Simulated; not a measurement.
CH2NS2: several calculations on one system

## 1. Relaxation

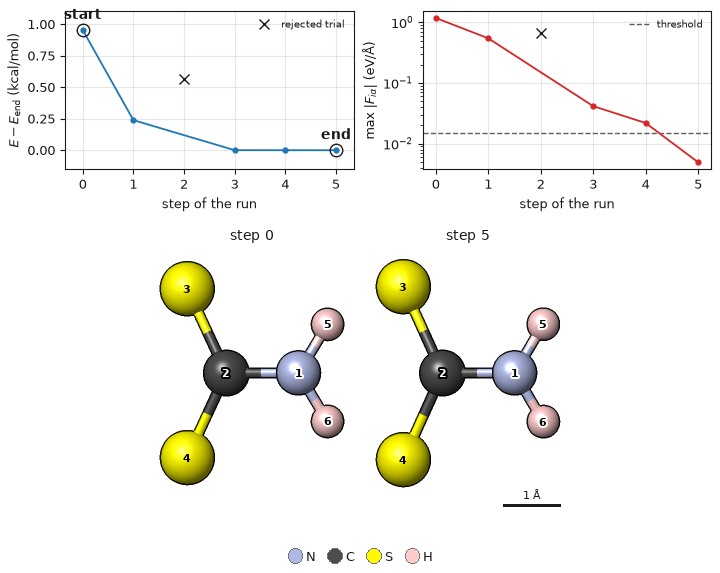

First and last geometry of a relaxation of CH$_{2}$NS$_{2}$ (charge −1), with the history of the run. Style: ball-and-stick. Shown at a tilt.

The run was meant to prepare an end point of a later path (torsion) calculation, from a guessed geometry; whether the relaxed structure still is that end point isn't judged here.

All numbers below come from RKS PBE0/6-31G* in the program.

The input:
```yaml
crystal:
  periodic: [false, false, false]
  atoms:
    - { symbol: "N", position_ang: [-0.62208, 0.44528, 0.19204] }
    - { symbol: C, position_ang: [0.54282, -0.20844, -0.13742] }
    - { symbol: S, position_ang: [1.45285, -0.78636, 1.14197] }
    - { symbol: S, position_ang: [0.9003, -0.30407, -1.76889] }
    - { symbol: H, position_ang: [-0.97917, 0.2868, 1.12265] }
    - { symbol: H, position_ang: [-1.29473, 0.56679, -0.55035] }
total_charge: -1
basis:
  gaussian: { orbitals: "6-31G*" }
hamiltonian:
  xc: pbe0
relax:
  f_tol: 0.015
  max_steps: 40
```

Run as
```bash
dft run input.yaml --threads 1 --pin off --max-ram 2048MiB --backend cpu --events-out ev --progress --plain --runs-dir out
```

Did the run converge, and what did it change?

It converged. After 4 accepted moves (5 points after the start) the energy has fallen by 0.95 kcal/mol. Largest force component: 1.2 eV/Å at the start, 0.0049 eV/Å at the end. The line search rejected the trial step at point 2 of the run, counted from 0. The largest moves after the best rigid fit, 0.036 Å, are those of S3 and S4. Largest moves by element: S 0.036 Å, N 0.012 Å, H 0.008 Å, C 0.006 Å. Some distances before and after: C2–S3 1.673 → 1.707 Å. Cost: 19 s on 1 thread of Intel(R) Xeon(R) Processor @ 2.70GHz (shared host), peak memory 0.15 GiB.

Limits of the set-up: the basis has no diffuse functions, which an anion needs.

## 2. Relaxation

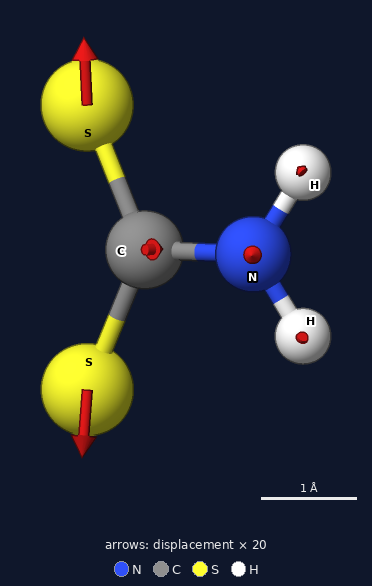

A relaxation of CH₂NS₂ (charge −1). The starting structure is drawn; red arrows show the displacements, 20 times their true length. The two geometries are superimposed by the best rigid fit.

A ball-and-stick model, seen at a tilt.

The run was meant to prepare an end point of a later path (torsion) calculation, from a guessed geometry; whether the relaxed structure still is that end point isn't judged here.

Theory: RKS PBE0/6-31G*. Set-up: no spin polarisation; force threshold 0.015 eV/Å; at most 40 steps.

Question: Atoms of which element are displaced furthest, and by how much?

Answer: Sulfur: up to 0.037 Å, against 0.014 Å for carbon.

Question: What happened in the run?

Answer: The largest moves after the best rigid fit, 0.037 Å, are those of S atoms. Largest moves by element: S 0.037 Å, C 0.014 Å, N 0.010 Å, H 0.005 Å. Among the contacts that change: C–S 1.673 → 1.707 Å. The energy falls by 1.01 kcal/mol in 3 accepted moves (4 points after the start). Largest force component: 1.2 eV/Å at the start, 0.012 eV/Å at the end. The line search rejected the trial step at point 1 of the run, counted from 0. Cost: 19 s on 1 thread of Intel(R) Xeon(R) Processor @ 2.70GHz, with other jobs on the host, peak memory 0.15 GiB.

Limits of the set-up: the basis has no diffuse functions, which an anion needs.

## 3. Path

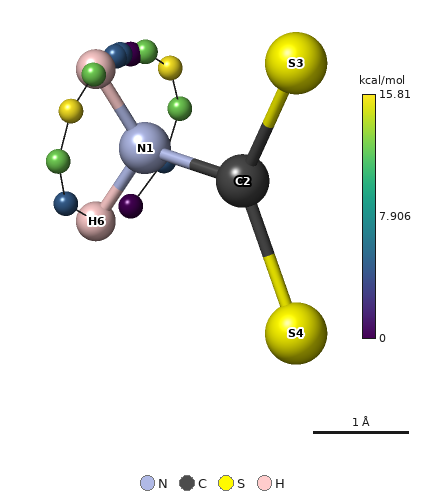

NEB run on CH2NS2 (charge −1). Images are numbered from 0 (start) to 6 (end). The start is drawn whole; smaller spheres mark the moving atoms (H) in the later images, joined by lines and coloured by the energy of the image relative to the start. The picture is a ball-and-stick view, seen from a free direction.

These are results of RKS PBE0/6-31G*, not measurements. Run with 5 movable images; climbing image; force threshold 0.05 eV/Å; iteration limit 60; starting path through a guess of the saddle point.

What moves, how far, and at what cost in energy?

The motion is a rotation about the C–N bond by about 180°. No bond forms or breaks between the ends. Among the angles between lasting bonds that change up to the highest image: H–N–H 117.8° → 101.6°, C–N–H 115.6° → 104.1°. The barrier is about 15.8 kcal/mol in both directions, with image 3 at the top; the ends have the same energy. The band converged in 9 iterations. The largest component of the band force went from 30 to 0.0086 eV/Å. The climbing image converged on the top of the path. Its vibrational analysis gives one imaginary mode (393i cm⁻¹), as a transition state must have.

Limits of the set-up: the basis has no diffuse functions, which an anion needs.

The run took 2.2 min on 1 thread of Intel(R) Xeon(R) Processor @ 2.70GHz (shared host), peak memory 0.15 GiB.
